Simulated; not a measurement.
# Hf3TiO8: the cell at several levels of theory, part 3 of 3

The system is Hf3TiO8 (tetragonal host), a generated structure that needn't be the ground state.

Plane waves. The steps go on from the part before.

### Step 4. PBEsol: cell and atoms

The cell of step 2 is the starting point.

Input file input.yaml:

```yaml
crystal:
  lattice:
    - [3.541056595, 0.0, 0.0]
    - [0.0, 7.1523222638, 0.0]
    - [0.0, 0.0, 5.2947427832]
  atoms:
    - { symbol: Hf, position: [0.5, 0.2474573352, 0.4971143049] }
    - { symbol: Hf, position: [0.0, 0.0, -0.0105713264] }
    - { symbol: O, position: [0.5, 0.0, 0.2914150265] }
    - { symbol: O, position: [0.0, 0.2600644819, 0.1773278238] }
    - { symbol: O, position: [0.0, 0.2474133013, 0.6866839352] }
    - { symbol: O, position: [0.5, 0.0, 0.7950142627] }
    - { symbol: Hf, position: [0.5, 0.7525426648, 0.4971143049] }
    - { symbol: Ti, position: [0.0, 0.5, 0.013227177] }
    - { symbol: O, position: [0.5, 0.5, 0.3356551987] }
    - { symbol: O, position: [0.0, 0.7399355181, 0.1773278238] }
    - { symbol: O, position: [0.0, 0.7525866987, 0.6866839352] }
    - { symbol: O, position: [0.5, 0.5, 0.8530075336] }
kpoints:
  mp_grid: { grid: [6, 4, 4] }
hamiltonian:
  xc: pbesol
scf:
  occupations: { method: fermi_dirac, width: 0.02 }
relax:
  f_tol: 0.005
  cell: {}
```

The program printed:

```text
Engine: dft, x86_64-unknown-linux-gnu
Pseudopotentials: kind: paw
Pseudopotential: Hf, paw, valence charge 26, recommended cutoff 420 eV (normal), Hf.paw
Pseudopotential: O, paw, valence charge 6, recommended cutoff 420 eV (normal), O.paw
Pseudopotential: Ti, paw, valence charge 12, recommended cutoff 420 eV (normal), Ti.paw
Functional definition: PBEsol
  exchange = pbesol_x
  correlation = pbesol_c
Crystal: 12 atoms, lattice volume = 134.099 Å³
Basis set: ecut = 420 eV, 2597 PW (Γ), exchange–correlation on 48×96×72 points (8 copies of the dense FFT grid, shifted against one another)
Bands: 83, of which v1, the nominal top of the filled ones, is band 69 counted from 1 (68 counted from 0)
Symmetry: 4 space group operations
Space group: Pmm2 (ITA 25), of the structure as read, at distance tolerance 5.1e-5 Å
k-points: 36 of 96 (time reversal used)
Non-local potential: Hf, projectors of the file, l = 0: 3, l = 1: 2, l = 2: 2, l = 3: 3
Non-local potential: O, projectors of the file, l = 0: 2, l = 1: 2, l = 2: 1
Non-local potential: Ti, projectors of the file, l = 0: 3, l = 1: 2, l = 2: 3, l = 3: 1
PAW form: soft (Blöchl's): semilocal exchange-correlation on the pseudo side does not see the compensation charge
PAW frozen core: Hf, regenerated for the run's functional, and the local potential with it (the file was generated under x = pbe(κ = 0.804, μ = 0.2195149727645171), c = pbe(β = 0.06672455060314922))
PAW frozen core: O, regenerated for the run's functional, and the local potential with it (the file was generated under x = pbe(κ = 0.804, μ = 0.2195149727645171), c = pbe(β = 0.06672455060314922))
PAW frozen core: Ti, regenerated for the run's functional, and the local potential with it (the file was generated under x = pbe(κ = 0.804, μ = 0.2195149727645171), c = pbe(β = 0.06672455060314922))
PAW one-centre angular grid: Hf, 590 points (default); XC on 64 Gauss nodes
PAW one-centre angular grid: O, 110 points (default); XC on 64 Gauss nodes
PAW one-centre angular grid: Ti, 590 points (default); XC on 64 Gauss nodes
Initial density: superposition of atomic densities (neutral atoms: chi_scale 0, normalization atom), corrected by the library's trained network
Initial wavefunctions: pseudopotential atomic-orbital guess
Functional: x = pbesol(κ = 0.804, μ = 0.12345679012345678), c = pbesol(β = 0.046)
SCF iter   1: F=—  HF=-53774.638663 eV  |F-HF|=—  |Δ(HF+E_count)|=         —  Δρ=1.88e-2  dr2=3.91e-1  ethr=1.77e-3  ⟨swp⟩=5.8  Hψ=9344  notcnv=0  defer=99
preconditioner: auto → Resta (q_TF=auto, 2.741 Å⁻¹)  ε∞=5.6  [insulator: Δε(μ)=2.526 eV  Ē_g=17.129 eV  σ=0.020 eV  W_gap=1.00  n_scr=44 (ndim 8)  ℏωp=36.6 eV  f_vac=0.050  D(μ)=0.00/eV (n_scr^D=0)  ε∞_Penn≈5.6]
SCF iter   2: F=—  HF=-53774.549809 eV  |F-HF|=—  |Δ(HF+E_count)|=   8.89e-2  Δρ=5.75e-3  dr2=4.25e-2  ethr=2.83e-4  ⟨swp⟩=2.0  Hψ=5394  notcnv=0  defer=350
SCF iter   3: F=—  HF=-53774.544591 eV  |F-HF|=—  |Δ(HF+E_count)|=   5.22e-3  Δρ=2.36e-3  dr2=6.04e-3  ethr=3.08e-5  ⟨swp⟩=3.0  Hψ=5304  notcnv=0  defer=350
SCF iter   4: F=—  HF=-53774.544508 eV  |F-HF|=—  |Δ(HF+E_count)|=   8.34e-5  Δρ=1.19e-3  dr2=1.26e-3  ethr=4.38e-6  ⟨swp⟩=2.0  Hψ=4232  notcnv=0  defer=350
SCF iter   5: F=—  HF=-53774.544005 eV  |F-HF|=—  |Δ(HF+E_count)|=   5.03e-4  Δρ=4.66e-4  dr2=2.79e-4  ethr=9.13e-7  ⟨swp⟩=2.0  Hψ=4316  notcnv=0  defer=350
SCF iter   6: F=—  HF=-53774.544076 eV  |F-HF|=—  |Δ(HF+E_count)|=   7.13e-5  Δρ=1.17e-4  dr2=2.17e-5  ethr=2.02e-7  ⟨swp⟩=2.0  Hψ=4373  notcnv=0  defer=350
SCF iter   7: F=—  HF=-53774.544380 eV  |F-HF|=—  |Δ(HF+E_count)|=   3.03e-4  Δρ=5.57e-5  dr2=5.07e-6  ethr=1.57e-8  ⟨swp⟩=2.0  Hψ=4679  notcnv=0  defer=350
SCF iter   8: F=—  HF=-53774.544381 eV  |F-HF|=—  |Δ(HF+E_count)|=   1.47e-6  Δρ=2.32e-5  dr2=7.53e-7  ethr=3.68e-9  ⟨swp⟩=2.0  Hψ=5122  notcnv=0  defer=350
SCF iter   9: F=—  HF=-53774.544381 eV  |F-HF|=—  |Δ(HF+E_count)|=   2.64e-7  Δρ=1.56e-5  dr2=2.63e-7  ethr=5.46e-10  ⟨swp⟩=2.0  Hψ=5122  notcnv=0  defer=350
SCF iter  10: F=-53774.544381 eV  HF=-53774.544381 eV  |F-HF|=4.15e-9  |Δ(HF+E_count)|=   3.55e-8  Δρ=4.46e-6  dr2=2.25e-8  ethr=7.25e-11  ⟨swp⟩=4.4  Hψ=10149  notcnv=0
SCF 1 converged in 10 iterations: F = -53774.544381 eV  dr2 = 2.25e-8
relax step   1: F+E_penalty+E_count = -53774.54438144 eV  Δ(F+E_penalty+E_count) = +0.000e0 eV  max|allowed force component| = 6.727e-2 eV/Å  Δτ_max = 0.0000 Å  P = -7.327 GPa  Ω = 134.099 Å³  (10 SCF iters, dr2 threshold 1.00e-7 eV, accepted)
[... from here on, the SCF cycles and remarks between the steps are left out ...]
relax step   2: F+E_penalty+E_count = -53774.67911965 eV  Δ(F+E_penalty+E_count) = -1.347e-1 eV  max|allowed force component| = 3.054e-1 eV/Å  Δτ_max = 0.0309 Å  P = +1.740 GPa  Ω = 128.472 Å³  energy of the carried Pulay correction = +2.889e-2 eV  (8 SCF iters, dr2 threshold 1.20e-6 eV, accepted)
relax step   3: F+E_penalty+E_count = -53774.68537046 eV  Δ(F+E_penalty+E_count) = -6.251e-3 eV  max|allowed force component| = 9.478e-2 eV/Å  Δτ_max = 0.0202 Å  P = +0.352 GPa  Ω = 129.040 Å³  energy of the carried Pulay correction = +2.592e-2 eV  (6 SCF iters, dr2 threshold 1.20e-6 eV, accepted)
relax step   4: F+E_penalty+E_count = -53774.68861578 eV  Δ(F+E_penalty+E_count) = -3.245e-3 eV  max|allowed force component| = 8.289e-2 eV/Å  Δτ_max = 0.0084 Å  P = -0.135 GPa  Ω = 129.065 Å³  energy of the carried Pulay correction = +2.579e-2 eV  (5 SCF iters, dr2 threshold 1.20e-6 eV, accepted)
relax step   5: F+E_penalty+E_count = -53774.69236807 eV  Δ(F+E_penalty+E_count) = -3.752e-3 eV  max|allowed force component| = 3.991e-2 eV/Å  Δτ_max = 0.0166 Å  P = -0.208 GPa  Ω = 128.779 Å³  energy of the carried Pulay correction = +2.728e-2 eV  (6 SCF iters, dr2 threshold 4.29e-7 eV, accepted)
relax step   6: F+E_penalty+E_count = -53774.69393752 eV  Δ(F+E_penalty+E_count) = -1.569e-3 eV  max|allowed force component| = 3.617e-2 eV/Å  Δτ_max = 0.0083 Å  P = +0.023 GPa  Ω = 128.531 Å³  energy of the carried Pulay correction = +2.858e-2 eV  (6 SCF iters, dr2 threshold 3.43e-7 eV, accepted)
relax step   7: F+E_penalty+E_count = -53774.69405233 eV  Δ(F+E_penalty+E_count) = -1.148e-4 eV  max|allowed force component| = 1.061e-2 eV/Å  Δτ_max = 0.0020 Å  P = +0.020 GPa  Ω = 128.536 Å³  energy of the carried Pulay correction = +2.855e-2 eV  (6 SCF iters, dr2 threshold 8.18e-8 eV, accepted)
relax step   8: F+E_penalty+E_count = -53774.69400280 eV  Δ(F+E_penalty+E_count) = +4.953e-5 eV  max|allowed force component| = 8.669e-3 eV/Å  Δτ_max = 0.0011 Å  P = +0.004 GPa  Ω = 128.557 Å³  energy of the carried Pulay correction = +2.844e-2 eV  (6 SCF iters, dr2 threshold 1.27e-8 eV, accepted)
relax step   9: F+E_penalty+E_count = -53774.69405424 eV  Δ(F+E_penalty+E_count) = -5.143e-5 eV  max|allowed force component| = 7.363e-3 eV/Å  Δτ_max = 0.0028 Å  P = +0.008 GPa  Ω = 128.559 Å³  energy of the carried Pulay correction = +2.843e-2 eV  (7 SCF iters, dr2 threshold 7.28e-9 eV, accepted)
relax step  10: F+E_penalty+E_count = -53774.69404591 eV  Δ(F+E_penalty+E_count) = +8.325e-6 eV  max|allowed force component| = 4.119e-3 eV/Å  Δτ_max = 0.0009 Å  P = +0.002 GPa  Ω = 128.561 Å³  energy of the carried Pulay correction = +2.842e-2 eV  (6 SCF iters, dr2 threshold 3.39e-9 eV, accepted)
relax step  11: F+E_penalty+E_count = -53774.67188042 eV  Δ(F+E_penalty+E_count) = +2.217e-2 eV  max|allowed force component| = 4.226e-3 eV/Å  Δτ_max = 0.0000 Å  P = -0.309 GPa  Ω = 128.561 Å³  stress off target by 3.62e-1 GPa  SCF on the basis re-selected at this cell (its energy is not comparable with the rows above)  (8 SCF iters)
relax step  12: F+E_penalty+E_count = -53774.67384333 eV  Δ(F+E_penalty+E_count) = -1.963e-3 eV  max|allowed force component| = 2.201e-2 eV/Å  Δτ_max = 0.0044 Å  P = +0.261 GPa  Ω = 128.204 Å³  energy of the carried Pulay correction = +1.863e-3 eV  (6 SCF iters, dr2 threshold 3.28e-7 eV, accepted)
relax step  13: F+E_penalty+E_count = -53774.67338925 eV  Δ(F+E_penalty+E_count) = +4.541e-4 eV  max|allowed force component| = 3.541e-3 eV/Å  Δτ_max = 0.0019 Å  P = +0.003 GPa  Ω = 128.320 Å³  energy of the carried Pulay correction = +1.259e-3 eV  (5 SCF iters, dr2 threshold 2.16e-7 eV, accepted)
relax step  14: F+E_penalty+E_count = -53774.67206489 eV  Δ(F+E_penalty+E_count) = +1.324e-3 eV  max|allowed force component| = 3.583e-3 eV/Å  Δτ_max = 0.0000 Å  P = -0.007 GPa  Ω = 128.320 Å³  stress off target by 1.65e-2 GPa  SCF on the basis re-selected at this cell (its energy is not comparable with the rows above)  (7 SCF iters)
basis re-selected at this cell: Δ(F+E_penalty+E_count) = +1.324e-3 eV, ΔP = -0.010 GPa vs the last step (what re-selecting the basis moved, of the pressure what is left beyond the Pulay correction that the steps carried, after the strain that the cell walked since its last selection, with what the two solves' SCF thresholds leave and, on support functions, any second-order correction that the steps lacked; it is no measure of the basis error at this ecutwfc). This SCF's stress stands 1.65e-2 GPa from its target on what of the cell is left free (relax.cell.stress_tol is 5.00e-2 GPa) and its largest allowed force component is 3.58e-3 eV/Å (relax.f_tol is 5.00e-3 eV/Å): within both
SCF converged after 7 iterations
Free energy (F): -53774.672065 eV
Harris-Foulkes:  -53774.672065 eV  (|F-HF|=0.00e0)
Internal energy: -53774.672065 eV  (E = F + TS)
E sigma→0 (E₀):  -53774.672065 eV
Fermi energy:    15.299996 eV
--- Per-component energies (eV) ---
  E_band       = -88.334549
  E_kinetic    = 2939.391535
  E_local      = -19687.588984  (includes V_loc(G=0)·N_el)
  E_nonlocal   = -3320.281068
  E_hartree    = 8919.572145
  E_xc         = -1575.020608
  E_vxc        = -1670.841377  (∫ρ·V_xc dr)
  E_paw        = -22659.858079  (= ΣΔE_a)
  E_vpaw       = 3811.820629  (= ΣTr[D̂ρ^β])
  E_aug_tail   = 0.019962  (compensation charges beyond the density's cutoff)
  E_ewald      = -18395.081931
  E_core_change = 4.174962  (= ΣΔE_core)
  E_smearing   = -0.000000  (= −TS)
  E_closure    = 0.000000  (closes the sum)
  Σ components = -53774.672065   (vs F -53774.672065, Δ=0.00e0)
--- Forces (eV/Å), atoms counted from 1 ---
  atom   1  Hf    -0.00000000    -0.00084330     0.00087963
  atom   2  Hf     0.00000000     0.00000000     0.00180168
  atom   3  O     -0.00000000    -0.00000000     0.00155602
  atom   4  O      0.00000000    -0.00358262    -0.00155350
  atom   5  O     -0.00000000    -0.00014838    -0.00078318
  atom   6  O      0.00000000    -0.00000000    -0.00309044
  atom   7  Hf    -0.00000000     0.00084330     0.00087963
  atom   8  Ti     0.00000000     0.00000000     0.00259767
  atom   9  O     -0.00000000    -0.00000000    -0.00179313
  atom  10  O      0.00000000     0.00358262    -0.00155350
  atom  11  O      0.00000000     0.00014838    -0.00078318
  atom  12  O      0.00000000    -0.00000000     0.00184432
  max |Σ_I F_I| component: 2.01e-6 eV/Å
--- Stress (GPa, compression-positive) ---
        0.009098      -0.000000       0.000000
       -0.000000      -0.012501       0.000000
        0.000000       0.000000      -0.016468
  P = ⅓ Tr σ = -0.0066 GPa (-0.066 kbar)
--- Band table (eV; the first three rows and the last of 36) ---
  k-point 0: bands = ["-46.5081", "-46.2491", "-46.2427", "-42.4700", "-18.8513", "-18.8340", "-18.7126", "-15.4732", "-15.3091", "-15.2988", "-15.1818", "-15.0999", "-15.0634", "-14.9444", "-14.9330", "-14.9249", "-4.3408", "-3.0129", "-2.9723", "-2.5116", "-2.4526", "-2.2624", "-2.2244", "-1.7510", "3.6101", "3.6210", "3.6220", "3.6355", "3.6410", "3.6566", "3.6803", "3.8716", "3.8812", "3.8818", "3.8877", "3.8878", "3.9027", "3.9098", "3.9155", "3.9174", "3.9198", "3.9232", "3.9389", "3.9471", "4.0256", "8.4072", "8.8572", "8.9920", "9.1581", "9.2551", "9.3781", "10.4314", "10.5059", "10.6437", "10.6779", "11.0268", "11.1003", "11.4257", "11.5574", "12.1703", "12.2451", "12.2587", "12.5141", "12.7482", "13.3642", "13.5480", "13.6878", "13.7586", "13.8276", "16.7554", "16.9614", "18.1991", "18.2165", "18.8973", "19.0948", "19.2155", "19.2383", "19.6540", "19.9152", "20.0693", "20.3531", "21.2415", "21.9886"]
[... 3 lines left out ...]
--- Relaxed structure (12 steps of the walk, 12 accepted, 2 SCFs on fresh bases) ---
  F+E_penalty+E_count = -53774.67206489 eV   max|allowed force component| = 3.583e-3 eV/Å   (the final SCF, on the basis selected at the relaxed cell)
  cell:  # Å, volume = 128.3203 Å³
    - [3.513035898605446, 4.109235019996369e-18, 2.6064902537553184e-33]
    - [8.299944474823246e-18, 7.0594007198706725, -2.628124895520319e-33]
    - [3.897338291638377e-33, -1.9455562558098926e-33, 5.174219730306867]
  atoms:
    - { symbol: Hf, position: [0.49999999999999994, 0.24960323795745445, 0.4988081856609879] }
    - { symbol: Hf, position: [2.722148966724883e-33, -7.026709137272164e-21, -0.008135363162563016] }
    - { symbol: O, position: [0.49999999999999994, -7.026709137272089e-21, 0.2900171006663582] }
    - { symbol: O, position: [2.628092306043332e-20, 0.25983008807065083, 0.18417011126560748] }
    - { symbol: O, position: [-4.1559210281902864e-19, 0.25111987675791014, 0.6946107585055538] }
    - { symbol: O, position: [0.49999999999999994, -7.026709137272143e-21, 0.7913911627082191] }
    - { symbol: Hf, position: [0.49999999999999994, 0.7503967620425457, 0.4988081856609879] }
    - { symbol: Ti, position: [-7.812508853527172e-34, 0.49999999999999994, 0.00980617797812396] }
    - { symbol: O, position: [0.49999999999999994, 0.49999999999999994, 0.3212918424380695] }
    - { symbol: O, position: [-2.6280923060435945e-20, 0.7401699119293492, 0.18417011126560748] }
    - { symbol: O, position: [4.155921028190276e-19, 0.7488801232420901, 0.6946107585055538] }
    - { symbol: O, position: [0.49999999999999994, 0.49999999999999994, 0.840450968407493] }
```

Wall time 60 s (1 × NVIDIA H100 80GB HBM3 with 2 threads of AMD EPYC 7R13 (Zen 3), shared host); peak host memory 1.2 GiB.

Step by step:

| step | energy change (meV/atom) | largest force (eV/Å) | pressure (GPa) | volume (Å³/atom) |
| --- | --- | --- | --- | --- |
| 1 | 0.0 | 0.0673 | -7.33 | 11.175 |
| 2 | -11.2 | 0.3054 | 1.74 | 10.706 |
| 3 | -11.7 | 0.0948 | 0.35 | 10.753 |
| 4 | -12.0 | 0.0829 | -0.14 | 10.755 |
| 5 | -12.3 | 0.0399 | -0.21 | 10.732 |
| 6 | -12.5 | 0.0362 | 0.02 | 10.711 |
| 7 | -12.5 | 0.0106 | 0.02 | 10.711 |
| 8 | -12.5 | 0.0087 | 0.00 | 10.713 |
| 9 | -12.5 | 0.0074 | 0.01 | 10.713 |
| 10 | -12.5 | 0.0041 | 0.00 | 10.713 |
| 11 | -10.6 | 0.0042 | -0.31 | 10.713 |
| 12 | -10.8 | 0.0220 | 0.26 | 10.684 |
| 13 | -10.8 | 0.0035 | 0.00 | 10.693 |
| 14 | -10.6 | 0.0036 | -0.01 | 10.693 |

Steps 11, 14 solve the same cell on a plane-wave basis chosen anew, so the energy can jump there without a move.

The table lists every geometry solved, with passes on a fresh basis, whose energies don't compare exactly with the rows above.

|  | before | after | change |
| --- | --- | --- | --- |
| a (Å) | 3.541 | 3.513 | -0.79 % |
| b (Å) | 7.152 | 7.059 | -1.30 % |
| c (Å) | 5.295 | 5.174 | -2.28 % |
| volume (Å³/atom) | 11.175 | 10.693 | -4.31 % |
| shortest distance (Å) | 1.924 | 1.921 | -0.15 % |
| space group | Pmm2 | Pmm2 | same |

### Step 5. Results

This closing draws on all 3 parts.

| level | a (Å) | b (Å) | c (Å) | volume (Å³/atom) | space group | SCF geometries |
| --- | --- | --- | --- | --- | --- | --- |
| PBE | 3.541 | 7.152 | 5.295 | 11.175 | Pmm2 | 15 |
| r2SCAN | 3.522 | 7.078 | 5.219 | 10.844 | Pmm2 | 10 |
| PBEsol | 3.513 | 7.059 | 5.174 | 10.693 | Pmm2 | 14 |

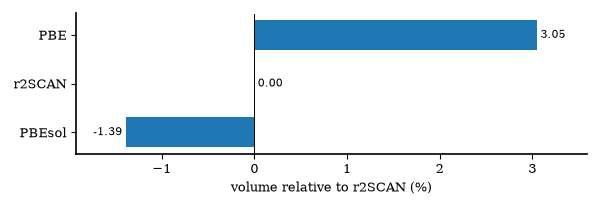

Relaxed volume of each level against r2SCAN.

What this shows: From the start to the first minimum the volume moved by +5.6 %. PBEsol gives the smallest cell and PBE the largest; they differ by 4.5 % in volume, a mean of 1.5 % in length.
